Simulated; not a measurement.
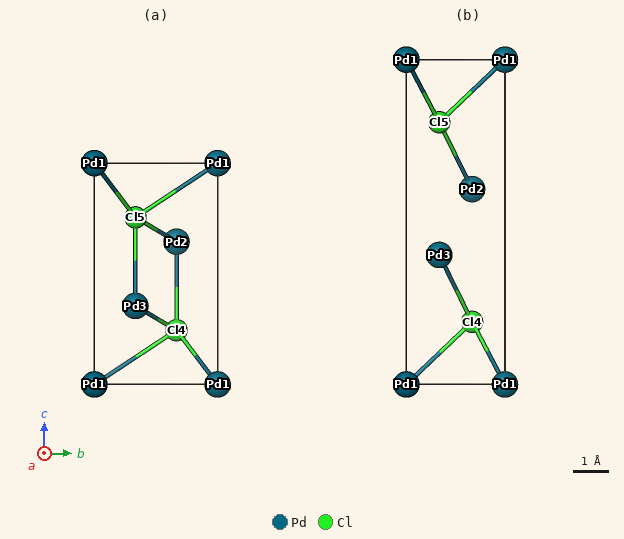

The structure of crystalline Pd₃Cl₂ (built on the A-type sesquioxide_164 type) (coarse preliminary run) before (left) and after (right) a relaxation, at one scale.

A ball-and-stick model of the cell of the calculation, seen along the a axis.

Case: A-type sesquioxide type (P-3m1, No. 164).

These are results of an electronic-structure code, DFT PBE, scalar-relativistic, plane waves, PAW, not measurements. Settings: plane-wave cutoff 420 eV; k-point mesh 6 × 6 × 4; occupations gaussian; smearing width 0.1 eV; no spin polarisation; cell and atoms relaxed; force threshold 0.04 eV/Å; at most 70 steps.

### Describe what moved and what it gained.

The largest moves relative to the cell, 0.49 Å, are those of Cl4 and Cl5. Cl5 goes along +c. Largest moves by element: Cl 0.49 Å, Pd 0.41 Å. The drawn cell changes as follows: a = b 4.094 → 3.276 Å (−20.0 %), c 6.369 → 9.349 Å (+46.8 %); the volume changes by −6.0 %. Near-neighbour distances that change, for instance: Pd2–Cl4 2.548 → 3.820 Å, Pd2–Pd3 3.000 → 2.677 Å, Pd2–Cl5 2.465 → 2.699 Å, Pd1–Cl4 2.832 → 2.612 Å. Bonds break: Pd2–Cl4 (2.55 → 3.82 Å), Pd3–Cl5 (2.55 → 3.82 Å). Among the angles between lasting bonds that change: Cl5–Pd2–Cl5 112.3° → 74.7°, Pd2–Cl5–Pd2 112.3° → 74.7°, Pd1–Cl5–Pd2 75.9° → 103.8°. The space group stays P-3m1 (No. 164). After 16 accepted moves (21 points after the start) the energy has fallen by 1.344 eV per cell of the calculation. The largest force component goes from 1.2 to 0.0042 eV/Å. Pressure: 2.84 GPa at the start and −0.01 GPa at the end. The line search rejected the trial steps at points 9, 19 of the run. The SCF was repeated 3 times at an unchanged geometry on a basis and grid sized afresh for the cell, which shifted the energy by 0.105 eV per cell of the calculation at most. The run took 2.1 min on 1 thread of Arm Neoverse V1, on a shared host, peak memory 0.38 GiB.
